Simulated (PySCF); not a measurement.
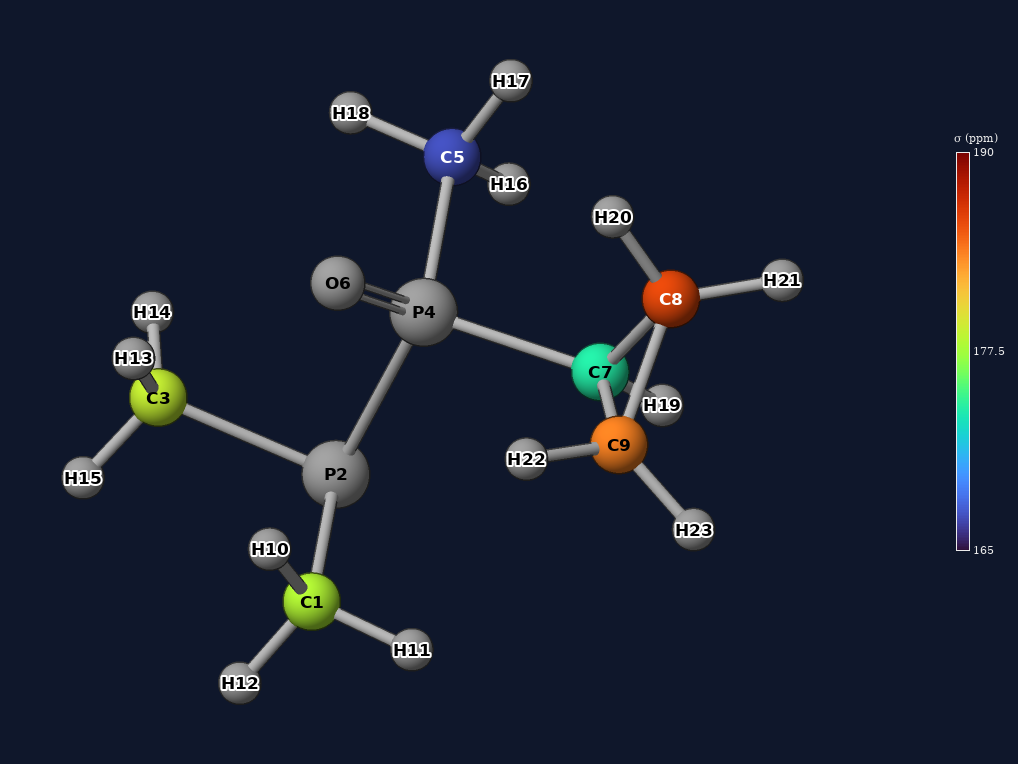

Atoms are coloured by their isotropic NMR shieldings (C only, the others grey). Computed geometry: GFN2-xTB optimisation. No frequency run is at hand to confirm it as a minimum. Properties computed with GIAO PBE0/pcSseg-1 NMR shielding, non-relativistic, gas phase (PySCF 2.14.0).

List the isotropic NMR shieldings of the C atoms.

| atom | σ (ppm) |
| --- | --- |
| C1 | 178.1 |
| C3 | 178.8 |
| C5 | 167.2 |
| C7 | 174.0 |
| C8 | 185.6 |
| C9 | 183.6 |

The geometry is semi-empirical. Around P such bond lengths and angles can be off by a tenth of an ångström or more and by several degrees, and values that hang on the shape move with them.

Timing: the PBE0/pcSseg-1 NMR shielding run behind this (23 atoms in its input) took 42 s (wall time) on one thread of Arm Neoverse V2, with a peak memory of 1.1 GiB. The host was shared, so the time is rough.
